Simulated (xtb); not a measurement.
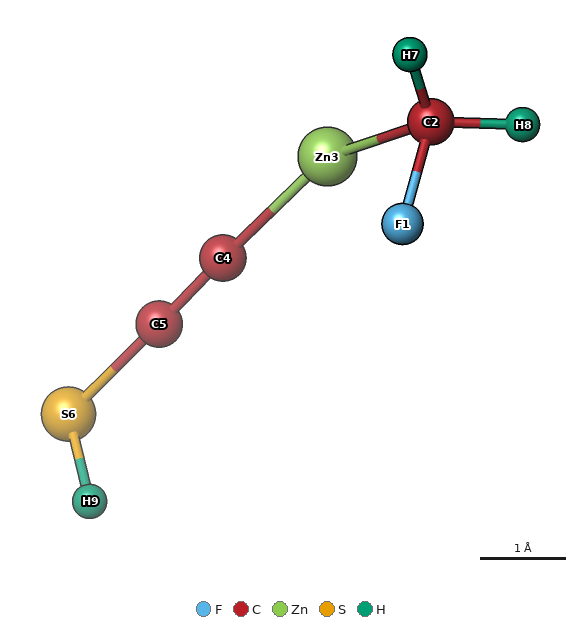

*The input geometry (ball-and-stick view, seen at a tilt; atoms are numbered from 1 in the order of the input). Sticks mark near contacts.*

# Energy and gradient calculation of C3H3FSZn

C3H3FSZn, SMILES F[CH2][Zn][C]#CS, computed with GFN-FF (xtb 6.7.1).

The geometry comes from this level: GFN2-xTB.

## Log
```
* xtb version 6.7.1
   ID    Z sym.   atoms
    1    9 F      1
    2    6 C      2, 4, 5
    3   30 Zn     3
    4   16 S      6
    5    1 H      7-9

           -------------------------------------------------
          |                Calculation Setup                |
           -------------------------------------------------

          program call               : xtb --grad --gff -- start.xyz
          coordinate file            : start.xyz
          omp threads                :                     1

          ==================== Thresholds ====================
          CN  :   150.00000
          rep :   500.00000
          disp:  2500.00000
          HB1 :   250.00000
          HB2 :   450.00000

          Pauling EN used:
          Z : 1  EN :  2.20
          Z : 6  EN :  2.55
          Z : 9  EN :  3.98
          Z :16  EN :  2.58
          Z :30  EN :  1.65
          electric field strengths (au): 0.000

           -------------------------------------------------
          |           Force Field Initialization            |
           -------------------------------------------------

          distances ...
          ----------------------------------------
          generating topology and atomic info file ...
          pair mat ...
          computing topology distances matrix with Floyd-Warshall algo ...
          making topology EEQ charges ...
          #fragments for EEQ constrain: 1
          ----------------------------------------
          generating topology and atomic info file ...
          pair mat ...
          computing topology distances matrix with Floyd-Warshall algo ...
          making topology EEQ charges ...
          #fragments for EEQ constrain: 1
          rings ...
          # BATM   22
          # H in HB   1

  atom   neighbors  erfCN metchar sp-hybrid imet pi  qest     coordinates
    1  F       1    1.16   0.00         0    0    0  -0.309    0.383633   -4.357538    1.346071
    2  C       4    3.47   0.00         3    0    0   0.044    2.364539   -4.207645   -0.427532
    3  Zn      2    2.07   0.37         2    2    0   0.173    1.694480   -0.531599   -1.079204
    4  C       2    1.92   0.00         1    0    1  -0.031   -0.290243    2.486010   -0.495014
    5  C       2    1.93   0.00         1    0    1   0.007   -1.591206    4.323126   -0.109302
    6  S       2    1.93   0.00         3    0    1  -0.082   -3.357987    6.955761    0.392742
    7  H       1    0.97   0.00         0    0    0   0.059    4.055730   -4.803004    0.583453
    8  H       1    0.97   0.00         0    0    0   0.059    1.916201   -5.607838   -1.869846
    9  H       1    0.98   0.00         0    0    0   0.080   -5.175166    5.742745    1.658613

          #atoms :   9
          #bonds :   8
          #angl  :   10
          #tors  :   3
          #nmol  :   1
          #optfrag :   1
           -------------------------------------------------
          |                   G F N - F F                   |
          |          A general generic force-field          |
          |                  Version 1.0.3                  |
           -------------------------------------------------
          Number of HB bonds (bound hydrogen)     4
          Number of HB bonds (unbound hydrogen)   2
          Number of XB bonds                      2

 E+G (total)                   0 d,  0 h,  0 min,  0.000 sec
 distance/D3 list               ...        0 min,  0.000 sec (  1.289%)
 non bonded repulsion           ...        0 min,  0.000 sec (  5.902%)
 dCN                            ...        0 min,  0.000 sec (  3.809%)
 EEQ energy and q               ...        0 min,  0.000 sec ( 16.277%)
 D3                             ...        0 min,  0.000 sec ( 11.030%)
 EEQ gradient                   ...        0 min,  0.000 sec (  2.659%)
 bonds                          ...        0 min,  0.000 sec (  8.748%)
 bend and torsion               ...        0 min,  0.000 sec ( 11.254%)
 bonded ATM                     ...        0 min,  0.000 sec (  3.666%)
 HB/XB (incl list setup)        ...        0 min,  0.000 sec ( 25.336%)

         :::::::::::::::::::::::::::::::::::::::::::::::::::::
         ::                     SUMMARY                     ::
         :::::::::::::::::::::::::::::::::::::::::::::::::::::
         :: total energy              -1.310892920604 Eh    ::
         :: gradient norm              0.087176828299 Eh/a0 ::
         ::.................................................::
         :: bond energy               -1.345856277125 Eh    ::
         :: angle energy               0.003528283389 Eh    ::
         :: torsion energy             0.000067997612 Eh    ::
         :: repulsion energy           0.060928067972 Eh    ::
         :: electrostat energy        -0.026118500440 Eh    ::
         :: dispersion energy         -0.003839290479 Eh    ::
         :: HB energy                 -0.000000027934 Eh    ::
         :: XB energy                  0.000000000000 Eh    ::
         :: bonded atm energy          0.000396826400 Eh    ::
         :: external energy            0.000000000000 Eh    ::
         :: add. restraining           0.000000000000 Eh    ::
         :: total charge              -0.000000000000 e     ::
         :::::::::::::::::::::::::::::::::::::::::::::::::::::

           -------------------------------------------------
          |                Property Printout                |
           -------------------------------------------------

molecular dipole:
                 x           y           z       tot (Debye)
 q only:        0.384       0.142      -0.456       1.559

           -------------------------------------------------
          | TOTAL ENERGY               -1.310892920604 Eh   |
          | GRADIENT NORM               0.087176828299 Eh/α |
           -------------------------------------------------
########################################################################
[WARNING] Runtime exception occurred
-1- gfnff_setup: Could not read topology file.
########################################################################

------------------------------------------------------------------------
------------------------------------------------------------------------
 total:
 *  cpu-time:     0 d,  0 h,  0 min,  0.003 sec
 * ratio c/w:     1.000 speedup
 SCF:
 *  cpu-time:     0 d,  0 h,  0 min,  0.000 sec
 * ratio c/w:     1.000 speedup
```

## Standard error
```
normal termination of xtb
```

This output came from the following input.

## Input file (start.xyz)
```
9

F      0.20301000    -2.30591000     0.71231000
C      1.25126000    -2.22659000    -0.22624000
Zn     0.89668000    -0.28131000    -0.57109000
C     -0.15359000     1.31554000    -0.26195000
C     -0.84203000     2.28770000    -0.05784000
S     -1.77697000     3.68083000     0.20783000
H      2.14620000    -2.54164000     0.30875000
H      1.01401000    -2.96754000    -0.98948000
H     -2.73858000     3.03893000     0.87770000
```

Run as:
```bash
xtb --grad --gff -- start.xyz > out.txt 2> xtb.err
```

## Results in brief

```json
{"quantity": "outcome", "value": "converged"}
{"quantity": "total energy", "value": "−1.310893 hartree"}
{"quantity": "dispersion energy", "value": "−0.003839 hartree"}
{"quantity": "largest force", "value": "2.606 eV/Å"}
{"quantity": "dipole moment", "value": "1.56 D"}
{"quantity": "hardware", "value": "1 thread of Arm Neoverse V1, 24 GiB of memory available, shared host"}
{"quantity": "peak memory", "value": "0.071 GiB"}
```
